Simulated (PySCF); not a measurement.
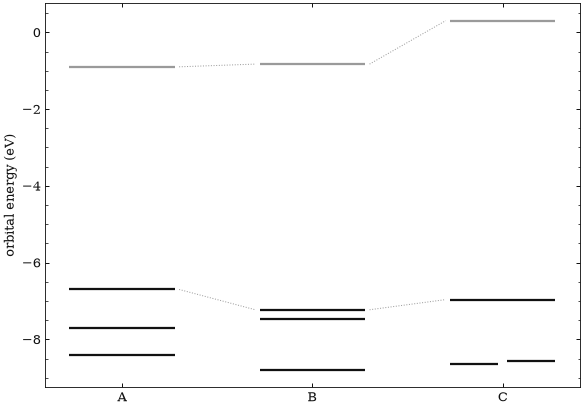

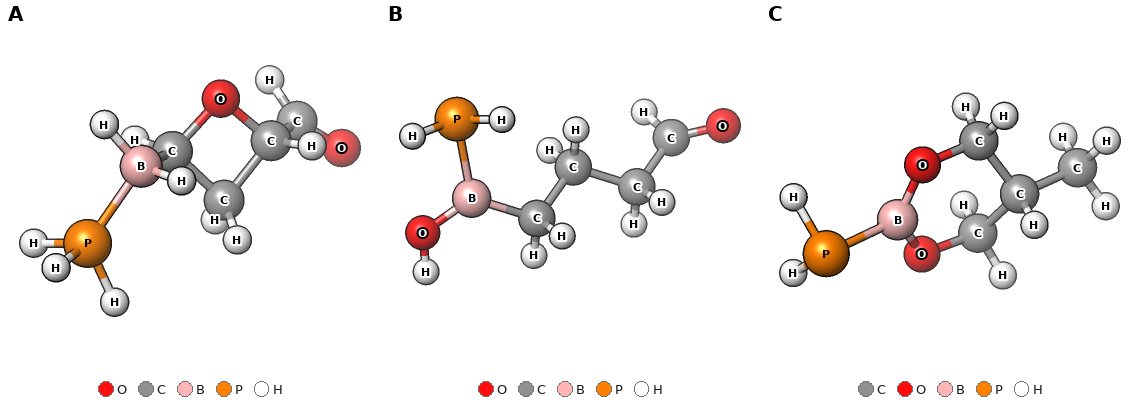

Related molecules: A is C₄H₁₀BO₂P, SMILES O=C[C@@H]1C[C@@H]([BH2-][PH3+])O1; B is C₄H₁₀BO₂P, SMILES O=CCCCB(O)P; C is C₄H₁₀BO₂P, SMILES CC1COB(P)OC1. Frontier orbital energies, PBE0/def2-SVPD in PySCF 2.14.0, at a GFN2-xTB geometry (no frequency check); drawn are at most three filled levels and, in grey, the LUMO with any level within 0.03 eV of it; dotted lines join the HOMOs and the LUMOs.

Question: What does the change do to the frontier levels?

Answer: From A to B the HOMO falls by 0.53 eV and the LUMO rises by 0.07 eV, so the separation goes from 5.80 to 6.40 eV. From A to C the HOMO falls by 0.26 eV and the LUMO rises by 1.20 eV, so the separation goes from 5.80 to 7.27 eV.

Limits of at least one run: empty levels above zero depend strongly on the basis; one conformer of a flexible molecule; the tight-binding geometry is rougher than a DFT one and adds to the error.

Cost: 3 timed runs behind this (TDDFT PBE0/def2-SVPD; inputs of 18 atoms) took 1.7 to 2 min of wall time each, on one thread of Arm Neoverse N1. The hosts were shared with other jobs, which can slow a run.
